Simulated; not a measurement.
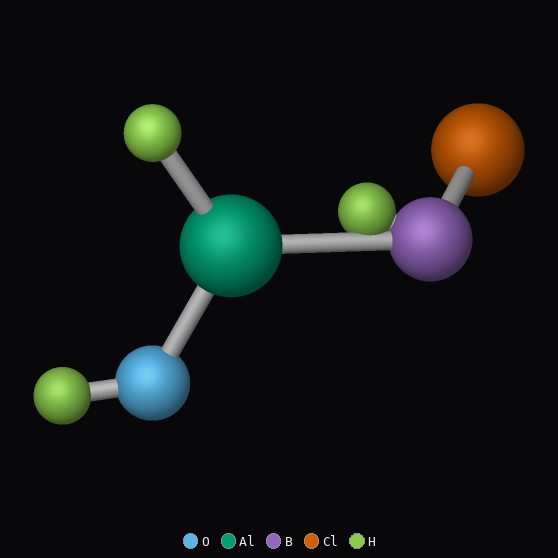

The picture shows the input geometry.

Input:

```yaml
crystal:
  periodic: [false, false, false]
  atoms:
    - {symbol: O, position_ang: [-1.788543, 0.497145, -0.395193]}
    - {symbol: Al, position_ang: [-0.133726, 0.696600, -0.062303]}
    - {symbol: B, position_ang: [0.916120, -1.070604, 0.498636]}
    - {symbol: Cl, position_ang: [1.924367, -1.857470, -0.699933]}
    - {symbol: H, position_ang: [-2.354902, 1.208631, -0.690165]}
    - {symbol: H, position_ang: [0.517608, 2.140236, -0.215348]}
    - {symbol: H, position_ang: [0.852536, -0.440241, 0.150487]}
basis:
  gaussian: {orbitals: def2-SVP}
hamiltonian: {xc: pbe, dispersion: d4}
relax: {f_tol: 0.03, max_steps: 250}
```

It was started with:

```sh
dft run in.yaml --threads 2 --pin off --events-out ev --progress --plain --max-ram 4352MiB
```

Output (its end):

```
859 factors; their error is unknown
mean field -21872.66789263 eV, -803.8057192272 hartree, gradient 1.1e-5 eV, S^2 0.000000; 1 other end points of the search recorded, 0 dependent functions left out
the calculation of the forces begins
reference -21872.66793070 eV, -803.8057206265 hartree; 23, 23 occupied and 56, 56 virtual orbitals, 859 factors
Total energy: -21872.79317301 eV, -803.8103231964 hartree
Atom 0 at    -1.856912     0.558856    -0.478001 Å, force    -0.018684    -0.005654    -0.013669 eV/Å
Atom 1 at    -0.216838     0.821220    -0.008348 Å, force     0.014556     0.009723     0.014395 eV/Å
Atom 2 at     1.161250    -0.706541    -0.562988 Å, force     0.013062    -0.014264    -0.005395 eV/Å
Atom 3 at     1.528117    -1.945062     0.644697 Å, force    -0.000521     0.008471    -0.007283 eV/Å
Atom 4 at    -2.585162     1.154771    -0.241185 Å, force     0.002539     0.004116     0.005164 eV/Å
Atom 5 at     0.139996     2.136669     0.846030 Å, force    -0.003911    -0.002411    -0.003129 eV/Å
Atom 6 at     1.763009    -0.845616    -1.614024 Å, force    -0.007040     0.000018     0.009918 eV/Å
Dipole moment:    -0.108267     0.183791     0.024147 e Å
```

Time and hardware: the run behind this (7 atoms in its input) took 29 s of wall time on 2 threads of Arm Neoverse V1. The host was shared, and the program was a development build.
